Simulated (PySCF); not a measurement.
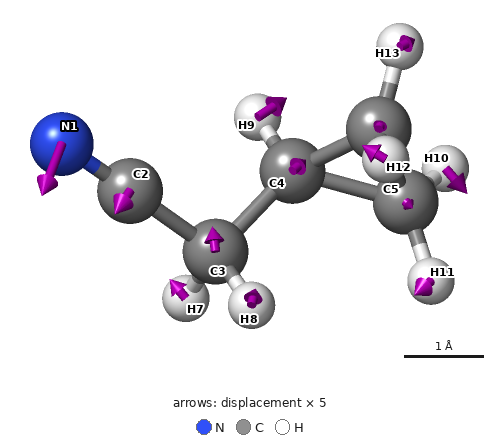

This is a relaxation of C₅H₇N. The starting structure is drawn; purple arrows show the displacements, 5 times their true length. The two geometries are superimposed by the best rigid fit.

The picture is a ball-and-stick view, seen at a tilt.

The start comes from MMFF94s.

Level of theory: PBE0-D3(BJ)/def2-SVP geometry optimisation, gas phase (PySCF 2.14.0, density-fitted response routines). 

> Which element moves most?

Nitrogen: up to 0.17 Å, against 0.11 Å for hydrogen.

> Describe the change and its energy.

After 9 geometry steps the energy has fallen by 8.49 kJ/mol. The atom that moves furthest after the best rigid fit is the N atom (0.17 Å). Largest moves by element: N 0.17 Å, H 0.11 Å, C 0.09 Å. Near-neighbour distances that change, for instance: C–C 1.500 → 1.513 Å, C–C 1.509 → 1.498 Å, C–H 1.084 → 1.094 Å, C–C 1.468 → 1.460 Å. Bond angles that change, for instance: C–C–C 105.3° → 112.9°, C–C–H 110.8° → 108.1°.

Time and hardware: the PBE0-D3(BJ)/def2-SVP geometry optimisation behind this (13 atoms in its input) took 33 s of wall time on one thread of Intel Xeon 6975P-C, with a peak memory of 0.5 GiB. The host was shared with other jobs, which can slow a run.
